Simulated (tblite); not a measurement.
## C4H13FOSSi2: geometry relaxation

System: C4H13FOSSi2.
Method: GFN2-xTB geometry optimisation, gas phase (tblite 0.8.0).

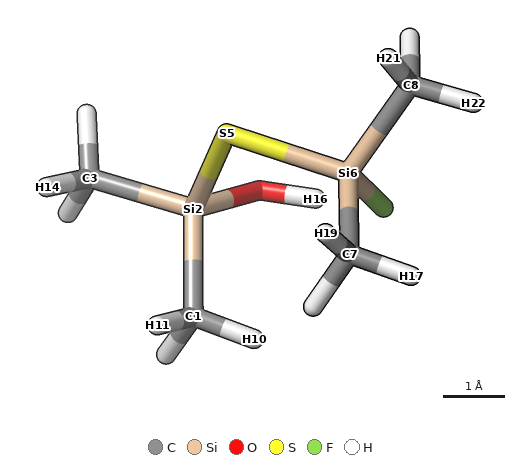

Fig. 1: The starting structure (stick view, seen at a tilt; atoms are numbered from 1 in the order of the input). Bond lengths as drawn: C–H 1.08 to 1.10 Å, C–Si 1.84 to 1.86 Å, F–Si 1.60 Å, H–O 0.97 Å, O–Si 1.66 Å and S–Si 2.14 to 2.15 Å.

## Input
```
{"job": {"xc": "GFN2-xTB", "basis": "xTB", "kind": "relax"}, "charge": 0, "multiplicity": 1}
C     -1.910400    -1.301000    -0.103200
Si    -1.584500     0.509900    -0.394300
C     -3.052500     1.503600     0.142500
O     -1.162200     0.839300    -1.968400
S      0.055500     1.143000     0.851300
Si     1.641000    -0.020100     0.016400
C      1.815000    -1.597900     0.948300
C      3.202500     0.987700     0.044800
F      1.291900    -0.356900    -1.510000
H     -1.127100    -1.930100    -0.503400
H     -2.023900    -1.524200     0.962300
H     -2.854600    -1.598100    -0.592400
H     -2.883200     2.579900     0.022700
H     -3.304500     1.326200     1.187300
H     -3.941100     1.252700    -0.459500
H     -0.330300     0.433700    -2.256300
H      2.616100    -2.215500     0.536700
H      0.893700    -2.198200     0.921800
H      2.055200    -1.415700     2.010000
H      3.085400     1.910300    -0.525700
H      3.478800     1.262100     1.065600
H      4.028700     0.428700    -0.397200
```

The first line tells a small driver script what to run in tblite; the rest is the geometry in Å.

Run on 1 CPU thread, shared host.

Launch command:
```bash
OMP_NUM_THREADS=1 python <driver script> task.json out
```

## What the program printed
```
step      E/eV     max force
  0    -838.96890    1.596
  1    -839.08615    0.404
  2    -839.10143    0.302
  3    -839.11289    0.268
  4    -839.12559    0.349
  5    -839.13503    0.341
  6    -839.14293    0.265
  7    -839.14884    0.256
  8    -839.15364    0.216
  9    -839.15841    0.215
 10    -839.16286    0.219
 11    -839.16719    0.150
 12    -839.17136    0.150
 13    -839.17482    0.133
 14    -839.17757    0.125
 15    -839.18003    0.098
 16    -839.18225    0.126
 17    -839.18393    0.099
 18    -839.18487    0.065
 19    -839.18533    0.043
 20    -839.18560    0.037
 21    -839.18560    0.037
 22    -839.18573    0.031
 23    -839.18599    0.036
 24    -839.18608    0.035
 25    -839.18626    0.025
 26    -839.18637    0.023
 27    -839.18652    0.040
 28    -839.18667    0.045
 29    -839.18686    0.032
 30    -839.18708    0.040
 31    -839.18736    0.053
 32    -839.18766    0.045
 33    -839.18788    0.033
 34    -839.18802    0.028
 35    -839.18812    0.034
 36    -839.18822    0.038
 37    -839.18832    0.028
 38    -839.18838    0.020
 39    -839.18843    0.020
 40    -839.18849    0.023
 41    -839.18857    0.032
 42    -839.18866    0.035
 43    -839.18872    0.024
 44    -839.18876    0.012
 45    -839.18879    0.015
 46    -839.18883    0.023
 47    -839.18888    0.029
 48    -839.18893    0.025
 49    -839.18897    0.014
 50    -839.18899    0.009
 51    -839.18901    0.009
 52    -839.18902    0.010
 53    -839.18903    0.007
 54    -839.18904    0.010
 55    -839.18905    0.015
 56    -839.18907    0.018
 57    -839.18909    0.016
 58    -839.18911    0.011
 59    -839.18913    0.009
 60    -839.18914    0.009
 61    -839.18916    0.009
 62    -839.18917    0.008
 63    -839.18918    0.008
 64    -839.18919    0.008
 65    -839.18921    0.013
 66    -839.18923    0.015
 67    -839.18927    0.014
 68    -839.18930    0.015
 69    -839.18932    0.012
 70    -839.18934    0.010
 71    -839.18935    0.008
 72    -839.18936    0.007
 73    -839.18937    0.007
 74    -839.18938    0.009
 75    -839.18940    0.011
 76    -839.18941    0.008
 77    -839.18942    0.005
 78    -839.18942    0.006
 79    -839.18943    0.009
 80    -839.18944    0.012
 81    -839.18945    0.011
 82    -839.18947    0.007
 83    -839.18948    0.007
 84    -839.18949    0.009
 85    -839.18950    0.013
 86    -839.18952    0.012
 87    -839.18953    0.007
 88    -839.18954    0.006
 89    -839.18955    0.009
 90    -839.18956    0.013
 91    -839.18957    0.011
 92    -839.18958    0.008
 93    -839.18958    0.005
 94    -839.18959    0.005
 95    -839.18959    0.005
 96    -839.18960    0.005
 97    -839.18960    0.004
```

## Trajectory as extended XYZ (Å, eV, eV/Å), 10 of the 12 frames kept, from step=0 to step=97
```
22
Properties=species:S:1:pos:R:3:forces:R:3 step=0 energy=-838.96890
C    -1.9104   -1.3010   -0.1032   -0.7530  -0.8810   0.1250
Si   -1.5845    0.5099   -0.3943    0.5370   0.4550  -1.2380
C    -3.0525    1.5036    0.1425   -1.0650   0.7920  -0.1370
O    -1.1622    0.8393   -1.9684    0.0670  -0.4680   0.8180
S     0.0555    1.1430    0.8513    0.2490   0.2030   0.2460
Si    1.6410   -0.0201    0.0164   -0.2840   0.9460   0.7130
C     1.8150   -1.5979    0.9483    0.0290  -1.3510   0.8500
C     3.2025    0.9877    0.0448    0.6510   0.4440  -0.0910
F     1.2919   -0.3569   -1.5100   -0.0410  -0.3260  -0.9160
H    -1.1271   -1.9301   -0.5034    0.0900  -0.1370  -0.0260
H    -2.0239   -1.5242    0.9623    0.0770   0.0170  -0.2740
H    -2.8546   -1.5981   -0.5924    0.4650   0.0840   0.2180
H    -2.8832    2.5799    0.0227   -0.0420  -0.3260   0.0620
H    -3.3045    1.3262    1.1873    0.0930   0.0040  -0.1530
H    -3.9411    1.2527   -0.4595    0.4240   0.0930   0.2730
H    -0.3303    0.4337   -2.2563   -0.5440   0.3400  -0.0360
H     2.6161   -2.2155    0.5367   -0.1200   0.0430   0.1000
H     0.8937   -2.1982    0.9218    0.3510   0.1780   0.0690
H     2.0552   -1.4157    2.0100   -0.1510  -0.0810  -0.5450
H     3.0854    1.9103   -0.5257    0.0740  -0.0860   0.1060
H     3.4788    1.2621    1.0656   -0.0490  -0.0650  -0.2740
H     4.0287    0.4287   -0.3972   -0.0610   0.1250   0.1110
22
Properties=species:S:1:pos:R:3:forces:R:3 step=8 energy=-839.15364
C    -1.9214   -1.3359   -0.1056   -0.0030  -0.0170   0.0310
Si   -1.5920    0.5146   -0.3941   -0.0710  -0.0060  -0.1230
C    -3.0850    1.5463    0.1225    0.0010  -0.0100   0.0190
O    -1.1971    0.8216   -1.9399   -0.0590   0.0160   0.0300
S     0.0554    1.1914    0.8778    0.0910  -0.1220  -0.1110
Si    1.6400    0.0058    0.0556    0.0800   0.0240   0.1990
C     1.8160   -1.6458    0.9612    0.0130  -0.0650   0.0940
C     3.2314    1.0156    0.0308    0.0860   0.0480   0.0430
F     1.3302   -0.3819   -1.5058   -0.0360  -0.0120  -0.0840
H    -1.1292   -1.9644   -0.5032    0.0090   0.0340  -0.0100
H    -2.0188   -1.5500    0.9534   -0.0050  -0.0580   0.0200
H    -2.8478   -1.6343   -0.5885    0.0290   0.0130   0.0100
H    -2.9107    2.6131    0.0235   -0.0090  -0.0720  -0.0380
H    -3.3003    1.3397    1.1665   -0.0650   0.0690  -0.0100
H    -3.9601    1.2782   -0.4611    0.0590   0.0600   0.0070
H    -0.3811    0.4823   -2.3099   -0.0950   0.0490  -0.0060
H     2.6180   -2.2531    0.5494   -0.0410   0.0480  -0.0240
H     0.9047   -2.2377    0.9434    0.0160   0.0340  -0.0550
H     2.0493   -1.4569    2.0044    0.0230  -0.0350   0.0260
H     3.1261    1.9404   -0.5302   -0.0140  -0.0540  -0.0030
H     3.5077    1.2810    1.0455    0.0330   0.0430   0.0080
H     4.0541    0.4493   -0.3964   -0.0430   0.0140  -0.0240
22
Properties=species:S:1:pos:R:3:forces:R:3 step=17 energy=-839.18393
C    -1.9235   -1.3566   -0.0983    0.0080   0.0300  -0.0130
Si   -1.6227    0.5018   -0.3945   -0.0450  -0.0160  -0.0170
C    -3.1016    1.5623    0.1188    0.0360  -0.0250  -0.0160
O    -1.2847    0.8351   -1.9496   -0.0170  -0.0360   0.0640
S     0.0585    1.1723    0.8415    0.0460  -0.0120   0.0120
Si    1.6850   -0.0034    0.0972   -0.0190   0.0340   0.0910
C     1.8349   -1.6694    0.9885    0.0070   0.0080  -0.0080
C     3.2673    1.0300    0.0464   -0.0070  -0.0100   0.0000
F     1.3553   -0.3854   -1.4652   -0.0040  -0.0030  -0.0250
H    -1.1171   -1.9598   -0.5082   -0.0220   0.0160  -0.0130
H    -2.0133   -1.5959    0.9574    0.0100   0.0350  -0.0260
H    -2.8453   -1.6641   -0.5840    0.0300  -0.0140   0.0040
H    -2.8963    2.6210   -0.0065   -0.0110  -0.0560  -0.0060
H    -3.3459    1.3905    1.1632   -0.0080   0.0280  -0.0560
H    -3.9705    1.3092   -0.4805    0.0330   0.0360   0.0300
H    -0.4674    0.5413   -2.3518   -0.0450   0.0090   0.0110
H     2.6237   -2.2723    0.5473   -0.0160  -0.0040   0.0300
H     0.9087   -2.2357    0.9317    0.0340   0.0090  -0.0140
H     2.0636   -1.5314    2.0413    0.0170   0.0070  -0.0440
H     3.1267    1.9367   -0.5362   -0.0040  -0.0340   0.0040
H     3.5755    1.3294    1.0432   -0.0180  -0.0290  -0.0240
H     4.0787    0.4639   -0.4026   -0.0060   0.0240   0.0170
22
Properties=species:S:1:pos:R:3:forces:R:3 step=35 energy=-839.18812
C    -1.9120   -1.3600   -0.1001   -0.0010   0.0050   0.0030
Si   -1.6289    0.4994   -0.3805   -0.0030  -0.0060   0.0070
C    -3.0991    1.5742    0.1125   -0.0010   0.0000  -0.0040
O    -1.3130    0.8369   -1.9366    0.0080   0.0060   0.0050
S     0.0530    1.1609    0.8649    0.0060  -0.0110  -0.0170
Si    1.6737   -0.0062    0.1019    0.0010  -0.0040  -0.0060
C     1.8504   -1.6727    0.9847   -0.0020   0.0110  -0.0040
C     3.2576    1.0214    0.0520   -0.0110  -0.0050   0.0030
F     1.3330   -0.3732   -1.4643    0.0050  -0.0030   0.0330
H    -1.1028   -1.9505   -0.5218   -0.0080   0.0090  -0.0010
H    -1.9894   -1.6027    0.9548    0.0010  -0.0080  -0.0040
H    -2.8329   -1.6752   -0.5812    0.0080  -0.0110   0.0080
H    -2.8750    2.6259   -0.0269   -0.0120   0.0030  -0.0020
H    -3.3645    1.4246    1.1532    0.0040   0.0020  -0.0030
H    -3.9614    1.3277   -0.4965   -0.0100   0.0180   0.0010
H    -0.5113    0.5332   -2.3596    0.0010  -0.0030  -0.0060
H     2.6440   -2.2690    0.5443   -0.0070   0.0050  -0.0020
H     0.9317   -2.2500    0.9361    0.0100  -0.0090  -0.0050
H     2.0861   -1.5255    2.0338    0.0080  -0.0080  -0.0020
H     3.1200    1.9257   -0.5334    0.0070  -0.0040  -0.0010
H     3.5581    1.3198    1.0505   -0.0010   0.0030  -0.0010
H     4.0723    0.4549   -0.3887   -0.0030   0.0080   0.0000
22
Properties=species:S:1:pos:R:3:forces:R:3 step=44 energy=-839.18876
C    -1.9104   -1.3615   -0.0990    0.0020   0.0000  -0.0010
Si   -1.6351    0.5002   -0.3784   -0.0040  -0.0070  -0.0050
C    -3.1026    1.5829    0.1078    0.0020  -0.0020   0.0030
O    -1.3131    0.8421   -1.9321   -0.0080  -0.0020  -0.0090
S     0.0486    1.1581    0.8678    0.0010  -0.0080  -0.0040
Si    1.6699   -0.0076    0.1057   -0.0010  -0.0030  -0.0050
C     1.8570   -1.6752    0.9837    0.0000   0.0040   0.0000
C     3.2537    1.0202    0.0545   -0.0070   0.0000   0.0020
F     1.3267   -0.3798   -1.4579    0.0030  -0.0020   0.0090
H    -1.0979   -1.9430   -0.5268   -0.0010   0.0020  -0.0030
H    -1.9797   -1.6112    0.9549    0.0030   0.0120   0.0000
H    -2.8301   -1.6865   -0.5757    0.0010   0.0070  -0.0010
H    -2.8738    2.6336   -0.0325    0.0010  -0.0020   0.0010
H    -3.3676    1.4354    1.1488   -0.0070   0.0060   0.0020
H    -3.9676    1.3431   -0.5003    0.0030   0.0000   0.0010
H    -0.5208    0.5258   -2.3637    0.0030  -0.0020   0.0090
H     2.6523   -2.2640    0.5367    0.0000   0.0010   0.0020
H     0.9430   -2.2600    0.9367    0.0020   0.0000  -0.0040
H     2.0969   -1.5303    2.0320    0.0070  -0.0100   0.0020
H     3.1195    1.9234   -0.5332   -0.0040  -0.0010  -0.0020
H     3.5511    1.3206    1.0532    0.0050   0.0040  -0.0010
H     4.0695    0.4531   -0.3831   -0.0040   0.0020   0.0040
22
Properties=species:S:1:pos:R:3:forces:R:3 step=52 energy=-839.18902
C    -1.9095   -1.3606   -0.1003   -0.0010   0.0000   0.0010
Si   -1.6396    0.5011   -0.3802   -0.0060  -0.0040  -0.0020
C    -3.1047    1.5868    0.1071    0.0020   0.0010  -0.0010
O    -1.3172    0.8408   -1.9345    0.0010  -0.0020  -0.0020
S     0.0444    1.1545    0.8674    0.0080   0.0020   0.0050
Si    1.6689   -0.0093    0.1095   -0.0020  -0.0020  -0.0020
C     1.8621   -1.6778    0.9841    0.0010  -0.0010  -0.0010
C     3.2508    1.0212    0.0567   -0.0030  -0.0010   0.0000
F     1.3259   -0.3864   -1.4530    0.0010   0.0040   0.0030
H    -1.0965   -1.9395   -0.5309   -0.0030   0.0010   0.0010
H    -1.9731   -1.6075    0.9545    0.0000  -0.0010  -0.0010
H    -2.8299   -1.6890   -0.5731   -0.0010   0.0050   0.0020
H    -2.8716    2.6365   -0.0346   -0.0020   0.0010   0.0000
H    -3.3719    1.4427    1.1481    0.0020  -0.0010  -0.0020
H    -3.9700    1.3497   -0.5016    0.0030  -0.0010   0.0000
H    -0.5228    0.5217   -2.3601    0.0030   0.0010  -0.0030
H     2.6577   -2.2622    0.5320    0.0020  -0.0030   0.0000
H     0.9495   -2.2644    0.9351    0.0020  -0.0030   0.0030
H     2.1051   -1.5388    2.0324    0.0000  -0.0020   0.0000
H     3.1157    1.9220   -0.5344   -0.0030   0.0000   0.0000
H     3.5493    1.3249    1.0541   -0.0030   0.0040  -0.0010
H     4.0669    0.4530   -0.3792    0.0000   0.0020   0.0000
22
Properties=species:S:1:pos:R:3:forces:R:3 step=61 energy=-839.18916
C    -1.9110   -1.3587   -0.0991    0.0000   0.0020  -0.0010
Si   -1.6391    0.5024   -0.3812   -0.0080  -0.0050   0.0000
C    -3.1037    1.5896    0.1049   -0.0010   0.0000   0.0010
O    -1.3172    0.8368   -1.9369    0.0040   0.0060   0.0030
S     0.0444    1.1527    0.8691    0.0030  -0.0020   0.0030
Si    1.6685   -0.0129    0.1130   -0.0020  -0.0010  -0.0060
C     1.8666   -1.6831    0.9841    0.0000   0.0010  -0.0010
C     3.2468    1.0228    0.0578   -0.0020  -0.0010   0.0000
F     1.3250   -0.3858   -1.4504    0.0010  -0.0030   0.0030
H    -1.1001   -1.9377   -0.5336   -0.0070  -0.0030   0.0020
H    -1.9708   -1.6065    0.9558   -0.0010   0.0020  -0.0040
H    -2.8337   -1.6850   -0.5689    0.0020   0.0010   0.0040
H    -2.8719    2.6397   -0.0356    0.0040  -0.0010  -0.0020
H    -3.3710    1.4445    1.1457    0.0010  -0.0010   0.0010
H    -3.9692    1.3526   -0.5035    0.0030  -0.0020  -0.0030
H    -0.5204    0.5220   -2.3613    0.0010  -0.0010   0.0010
H     2.6626   -2.2651    0.5293    0.0010   0.0010  -0.0020
H     0.9556   -2.2725    0.9367   -0.0010   0.0010  -0.0020
H     2.1117   -1.5460    2.0322    0.0010   0.0010   0.0010
H     3.1075    1.9206   -0.5370   -0.0020   0.0000  -0.0010
H     3.5436    1.3325    1.0538   -0.0010   0.0020   0.0010
H     4.0653    0.4566   -0.3758    0.0020   0.0020   0.0010
22
Properties=species:S:1:pos:R:3:forces:R:3 step=79 energy=-839.18943
C    -1.9196   -1.3574   -0.0973   -0.0020   0.0000   0.0000
Si   -1.6366    0.5018   -0.3806   -0.0020  -0.0090   0.0000
C    -3.0992    1.5936    0.1002    0.0020  -0.0010  -0.0010
O    -1.3052    0.8424   -1.9328   -0.0020   0.0000   0.0000
S     0.0438    1.1372    0.8809   -0.0010   0.0000   0.0010
Si    1.6685   -0.0206    0.1145   -0.0010   0.0020  -0.0030
C     1.8773   -1.6916    0.9811    0.0010   0.0010  -0.0010
C     3.2368    1.0301    0.0581    0.0010  -0.0020   0.0010
F     1.3231   -0.3967   -1.4477    0.0010   0.0040   0.0030
H    -1.1181   -1.9447   -0.5382   -0.0040   0.0040   0.0020
H    -1.9704   -1.6017    0.9590   -0.0010  -0.0030  -0.0050
H    -2.8500   -1.6774   -0.5560    0.0020   0.0010   0.0010
H    -2.8634    2.6425   -0.0413    0.0000   0.0020   0.0000
H    -3.3702    1.4503    1.1403    0.0010   0.0010   0.0000
H    -3.9629    1.3577   -0.5112    0.0000   0.0010  -0.0010
H    -0.5117    0.5210   -2.3585    0.0010  -0.0020   0.0060
H     2.6728   -2.2696    0.5205    0.0020   0.0000  -0.0020
H     0.9679   -2.2836    0.9362   -0.0010   0.0000   0.0000
H     2.1275   -1.5566    2.0283    0.0000   0.0020   0.0010
H     3.0920    1.9206   -0.5464   -0.0020  -0.0030  -0.0010
H     3.5221    1.3530    1.0534    0.0010   0.0020   0.0010
H     4.0650    0.4692   -0.3634    0.0040   0.0000   0.0000
22
Properties=species:S:1:pos:R:3:forces:R:3 step=88 energy=-839.18954
C    -1.9276   -1.3596   -0.0966   -0.0010  -0.0010   0.0000
Si   -1.6381    0.4989   -0.3776   -0.0010  -0.0030   0.0010
C    -3.0972    1.5975    0.0979    0.0000  -0.0020   0.0020
O    -1.3008    0.8378   -1.9289    0.0030   0.0000   0.0020
S     0.0422    1.1260    0.8888   -0.0020   0.0060  -0.0010
Si    1.6705   -0.0219    0.1149   -0.0050  -0.0010  -0.0010
C     1.8830   -1.6936    0.9784    0.0010  -0.0010   0.0010
C     3.2351    1.0341    0.0578   -0.0030  -0.0020   0.0010
F     1.3237   -0.3957   -1.4474    0.0020   0.0030  -0.0010
H    -1.1290   -1.9473   -0.5418   -0.0030  -0.0030   0.0010
H    -1.9758   -1.6075    0.9589    0.0000   0.0010  -0.0010
H    -2.8603   -1.6757   -0.5531    0.0010   0.0000  -0.0030
H    -2.8575    2.6456   -0.0442    0.0010  -0.0030   0.0000
H    -3.3708    1.4559    1.1374   -0.0020   0.0040   0.0030
H    -3.9604    1.3638   -0.5150    0.0010   0.0030  -0.0010
H    -0.5035    0.5172   -2.3479    0.0000  -0.0010  -0.0030
H     2.6778   -2.2709    0.5157    0.0000  -0.0010  -0.0020
H     0.9733   -2.2854    0.9348    0.0010  -0.0020   0.0000
H     2.1350   -1.5589    2.0251    0.0010  -0.0020   0.0030
H     3.0877    1.9190   -0.5542    0.0040  -0.0010   0.0000
H     3.5141    1.3657    1.0520    0.0020   0.0040  -0.0010
H     4.0683    0.4742   -0.3557   -0.0010   0.0010  -0.0010
22
Properties=species:S:1:pos:R:3:forces:R:3 step=97 energy=-839.18960
C    -1.9324   -1.3618   -0.0966    0.0000   0.0000   0.0000
Si   -1.6389    0.4964   -0.3755    0.0000   0.0010   0.0000
C    -3.0962    1.5989    0.0977    0.0010   0.0000  -0.0010
O    -1.2972    0.8353   -1.9258   -0.0020  -0.0010  -0.0010
S     0.0409    1.1234    0.8916    0.0010   0.0000   0.0010
Si    1.6706   -0.0215    0.1161   -0.0030  -0.0030   0.0000
C     1.8859   -1.6946    0.9770    0.0010  -0.0010   0.0010
C     3.2340    1.0365    0.0581   -0.0020  -0.0010   0.0000
F     1.3257   -0.3926   -1.4474    0.0000   0.0000   0.0010
H    -1.1359   -1.9516   -0.5430    0.0000   0.0000   0.0010
H    -1.9806   -1.6107    0.9586   -0.0020   0.0000   0.0000
H    -2.8661   -1.6747   -0.5533    0.0000   0.0000   0.0000
H    -2.8523    2.6460   -0.0456    0.0000  -0.0010   0.0000
H    -3.3726    1.4606    1.1370    0.0020  -0.0020  -0.0020
H    -3.9589    1.3679   -0.5169    0.0010   0.0010   0.0010
H    -0.4994    0.5138   -2.3434   -0.0020   0.0000  -0.0010
H     2.6805   -2.2707    0.5124    0.0010   0.0020  -0.0020
H     0.9771   -2.2879    0.9344   -0.0010   0.0020  -0.0020
H     2.1395   -1.5613    2.0235    0.0010   0.0000   0.0010
H     3.0868    1.9179   -0.5591    0.0020   0.0010   0.0000
H     3.5106    1.3743    1.0509    0.0020   0.0010   0.0000
H     4.0686    0.4758   -0.3512    0.0000   0.0000   0.0020
```

## Summary

```json
{"quantity": "outcome", "value": "converged"}
{"quantity": "total energy", "value": "−839.1896 eV"}
{"quantity": "wall time", "value": "0.88 s"}
{"quantity": "peak memory", "value": "0.19 GiB"}
```

Hardware used: one thread of Arm Neoverse V2. The machine was shared with other jobs.
